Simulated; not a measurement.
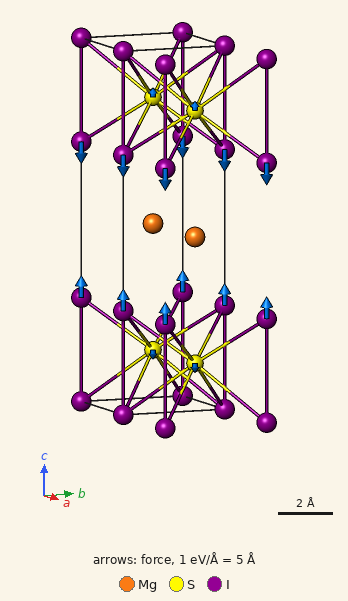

Starting geometry of solid MgS₂I₃ (a generated structure, set up in P4/mmm) (coarse preliminary run) with the computed forces as blue arrows. Style: ball-and-stick. Shown: the cell of the calculation, repeated 2 × 1 × 1 with one cell outlined, slightly off an axis.

Level of theory: DFT PBE, scalar-relativistic, plane waves, PAW.

Input file:
```yaml
crystal:
  lattice:
    - [4.10030365, 0.0, 0.0]
    - [0.0, 4.10030365, 0.0]
    - [0.0, 0.0, 13.70652591]
  atoms:
    - { symbol: Mg, position: [0.5, 0.5, 0.5] }
    - { symbol: S, position: [0.5, 0.5, 0.84736025] }
    - { symbol: S, position: [0.5, 0.5, 0.15263975] }
    - { symbol: I, position: [0.0, 0.0, 0.0] }
    - { symbol: I, position: [0.0, 0.0, 0.71455228] }
    - { symbol: I, position: [0.0, 0.0, 0.28544772] }
basis:
  ecutwfc: 420
kpoints:
  mp_grid: { grid: [4, 4, 2] }
hamiltonian:
  xc: pbe
scf:
  occupations: { method: gaussian, width: 0.1 }
  lower_state_search: "off"
output:
  forces: true
  stress: true
  eigenvalues: true
relax:
  adjacent_minimum: "off"
  f_tol: 0.04
  max_steps: 70
  cell: { stress_tol: 0.4 }
```

Run as
```bash
dft run input.yaml --threads 1 --pin off --max-ram 2048MiB --backend cpu --events-out ev --progress --plain --runs-dir out
```

> What follows when this structure is relaxed?

It isn't relaxed: the largest force vector, on I atoms, is 0.17 eV/Å. The atoms end up moving mostly along the starting forces (cosine between the two patterns 0.93). Over 12 accepted moves (13 points after the start) the energy falls by 5.067 eV per cell of the calculation. Largest force component: 0.17 eV/Å at the start, 0.033 eV/Å at the end. The pressure goes from −4.98 to −0.01 GPa. At 1 point the geometry stayed and the basis and grid were re-selected for the new cell (energy shift of 1.9 meV per cell of the calculation at most each time). The largest moves relative to the cell, 0.92 Å, are those of I5 and I6. I6 goes along +c. By element the largest moves are I 0.92 Å, S 0.90 Å. Mg stays in place. The drawn cell changes as follows: a = b 4.100 → 3.975 Å (−3.1 %), c 13.707 → 12.705 Å (−7.3 %); the volume changes by −12.9 %. Near-neighbour distances that change, for instance: S2–S3 4.184 → 2.075 Å, S2–I5 3.423 → 4.495 Å, Mg1–I5 4.130 → 3.342 Å, I4–I5 3.912 → 4.545 Å. New near contacts form: Mg1–I5 (4.13 → 3.34 Å), Mg1–I6 (4.13 → 3.34 Å), S2–S3 (4.18 → 2.08 Å). The space group stays P4/mmm (No. 123).

Limits of the set-up: the k-point mesh may be coarse for a cell with partly filled bands.

Run time: the PBE cell relaxation behind this (6 atoms in its input) needed 1.9 min of wall time on one thread of Intel Xeon Platinum 8488C (Sapphire Rapids), with a peak memory of 0.56 GiB. The host was shared, so the time is rough. The program was a development build.
